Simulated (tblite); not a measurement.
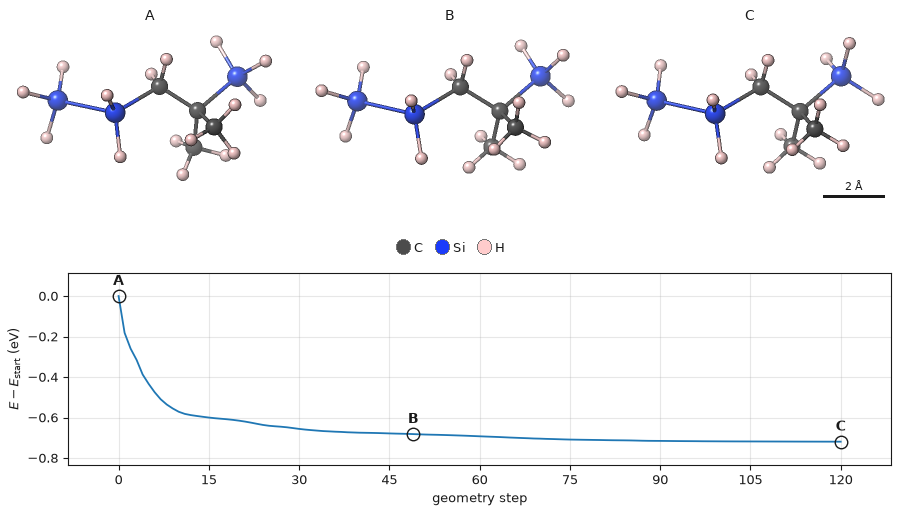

Frames of a relaxation of C4H16Si3, marked on the history of the run. The picture is a ball-and-stick view, seen from a free direction.

The calculation used GFN2-xTB geometry optimisation, gas phase (tblite). 

### What happens along the run?

An H atom moves most after the best rigid fit: 0.94 Å. By element the largest moves are H 0.94 Å, C 0.15 Å, Si 0.14 Å. Near-neighbour distances that change, for instance: C–Si 1.851 → 1.919 Å, C–Si 1.871 → 1.921 Å, C–C 1.485 → 1.534 Å, Si–Si 2.260 → 2.309 Å. Bond angles that change, for instance: H–Si–H 113.3° → 103.6°, Si–Si–H 104.7° → 113.3°, C–C–H 104.5° → 110.8°. Among other motions, groups turn about C–Si by about 40°, C–C by about 25°. Over 120 geometry steps the energy falls by 0.719 eV. From step 0 to 49: an H atom moves most (0.58 Å), energy −0.682 eV. From step 49 to 120: an H atom moves most (0.68 Å), energy −0.037 eV.

| step | E − E(0), eV |
| --- | --- |
| 0 | 0.0000 |
| 1 | -0.1817 |
| 2 | -0.2597 |
| 3 | -0.3158 |
| 4 | -0.3875 |
| 5 | -0.4339 |
| 6 | -0.4752 |
| 7 | -0.5099 |
| 8 | -0.5357 |
| 9 | -0.5553 |
| 10 | -0.5716 |
| 16 | -0.6034 |
| 22 | -0.6253 |
| 27 | -0.6455 |
| 33 | -0.6646 |
| 39 | -0.6739 |
| 45 | -0.6785 |
| 51 | -0.6840 |
| 56 | -0.6882 |
| 62 | -0.6950 |
| 68 | -0.7023 |
| 74 | -0.7081 |
| 79 | -0.7107 |
| 85 | -0.7132 |
| 91 | -0.7157 |
| 97 | -0.7172 |
| 103 | -0.7181 |
| 108 | -0.7184 |
| 114 | -0.7190 |
| 120 | -0.7193 |

Cost: the GFN2-xTB geometry optimisation behind this (23 atoms in its input) needed 4.4 s on one thread of Intel Xeon at 2.5 GHz, with a peak memory of 0.18 GiB. The host was shared, so the time is rough.
